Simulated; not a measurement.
**Single-point calculation of SrC₂**

The run: single-point calculation of SrC₂ (I4/mmm, 3 atoms in the cell). Method and program: DFT, PBE, plane waves, PAW.

The structure was built on a prototype by a generator; it need not be a known phase.

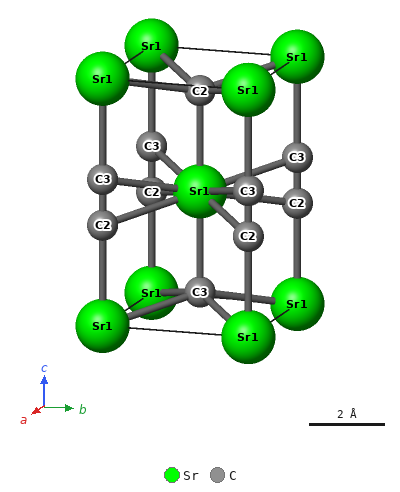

**Figure 1.** The structure (ball-and-stick view of the cell 2 times as large as that of the calculation, set on its symmetry axes, seen slightly off an axis; atoms are numbered from 1 in the order of the input). An atom can appear more than once, as a periodic image.

## Input file
```yaml
crystal:
  lattice:
    - [-2.0616505603, 2.0616505603, 3.4025188573]
    - [2.0616505603, -2.0616505603, 3.4025188573]
    - [2.0616505603, 2.0616505603, -3.4025188573]
  atoms:
    - { symbol: SRx, position: [0.0, 0.0, 0.0] }
    - { symbol: C, position: [0.4073355613, 0.4073355613, 0.0] }
    - { symbol: C, position: [0.5926644387, 0.5926644387, 0.0] }
basis:
  ecutwfc: 420
  ecutrho_ratio: 4
kpoints:
  mp_grid: { grid: [12, 12, 12] }
hamiltonian:
  xc: pbe
scf:
  occupations: { method: gaussian, width: 0.05 }
  max_iter: 75
output:
  forces: true
  stress: true
```

Machine: 2 threads of AMD EPYC (Zen 3), 32 GiB of memory available, shared host.

Command:
```bash
dft run input.yaml --threads 2 --pin off --max-ram 2662MiB --backend cpu --events-out ev --progress --plain --runs-dir out
```

## Log
```
Error: YAML parse error: error: line 7 column 17: `SRx` is not an element symbol (H … Og, case-exact)
 --> <input>:7:17
  |
5 |     - [2.0616505603, 2.0616505603, -3.4025188573]
6 |   atoms:
7 |     - { symbol: SRx, position: [0.0, 0.0, 0.0] }
  |                 ^ `SRx` is not an element symbol (H … Og, case-exact)
8 |     - { symbol: C, position: [0.4073355613, 0.4073355613, 0.0] }
9 |     - { symbol: C, position: [0.5926644387, 0.5926644387, 0.0] }
  |
```

## What the run reported

```tsv
quantity	value
outcome	refused by the program
space group (tolerance 0.01 Å)	I4/mmm (139)
```

## Diagnosis

A setting was made wrong on purpose: an unknown element (`crystal.atoms[0].symbol`). The program refused the input: “YAML parse error: error: line 7 column 17: `SRx` is not an element symbol (H … Og, case-exact) --> <input>:7:17 | 5 | - [2.0616505603, 2.0616505603, -3.4025188573] 6 | atoms: 7 | - { symbol: SRx, position: [0.0, 0.0, 0.0] } | ^ `SRx` is not an element symbol (H … Og, case-exact) 8 | - { symbol: C, position: …”

Timing: the run behind this (3 atoms in its input) lasted 0.06 s of wall time on 2 threads of AMD EPYC 7R43 (Zen 3). The machine was shared with other jobs. The program was a development build.
